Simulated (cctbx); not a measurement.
# Bonding in the diffraction of IrO₂

IrO₂ in the tetragonal space group P4₂/mnm, with a = 4.523 Å and c = 3.177 Å. Static structure factors of the conventional cell, from a density by PBE in GPAW (a 550 eV cutoff and 4 × 4 × 6 k-points), are set against those of free spherical atoms at the same places. The cell and the atoms were relaxed with PBE first.

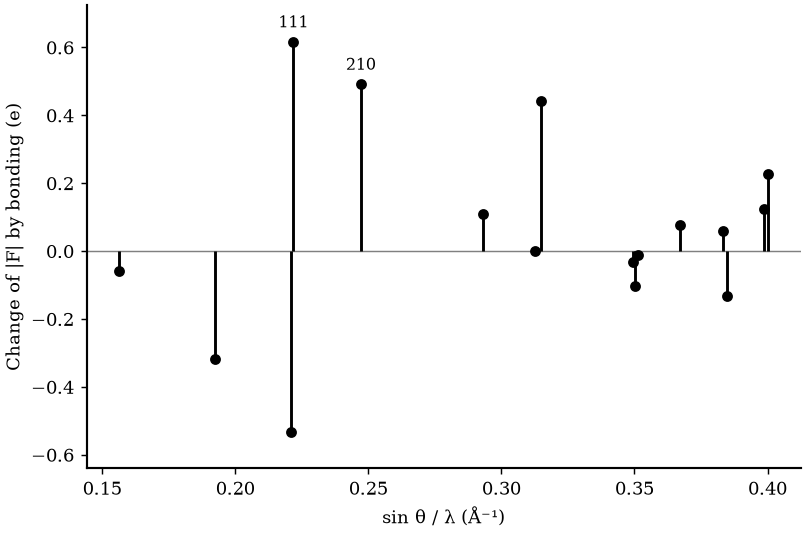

Among the reflections shown the largest change is on 111: |F| goes from 18.18 to 18.80 e, a change of +3.4 %.

| reflection | d (Å) | free atoms (e) | crystal (e) | change (e) |
| --- | --- | --- | --- | --- |
| 110 | 3.198 | 140.45 | 140.39 | −0.060 |
| 101 | 2.600 | 123.20 | 122.89 | −0.318 |
| 200 | 2.261 | 111.47 | 110.94 | −0.532 |
| 111 | 2.254 | 18.18 | 18.80 | 0.616 |
| 210 | 2.023 | 12.11 | 12.60 | 0.491 |
| 211 | 1.706 | 120.83 | 120.94 | 0.109 |
| 220 | 1.599 | 122.24 | 122.25 | 0.001 |
| 002 | 1.588 | 128.94 | 129.39 | 0.442 |

Values given without a source come from calculations.

Measured cost of this study's runs, whether or not they are used above (IrO2), on shared hosts:

| program | run | level | atoms | k-mesh | cutoff | hardware | wall time |
| --- | --- | --- | --- | --- | --- | --- | --- |
| GPAW | SCF and density | PBE | 6 | 6×4×4 | 550 eV | 4 MPI ranks of Arm Neoverse N1 | 27 s |
| cctbx | structure factors | – | – | – | – | 1 thread of Arm Neoverse N1 | 0.46 s |

Each time is that of one step. Some steps read the files of earlier runs, which need not all be listed here.
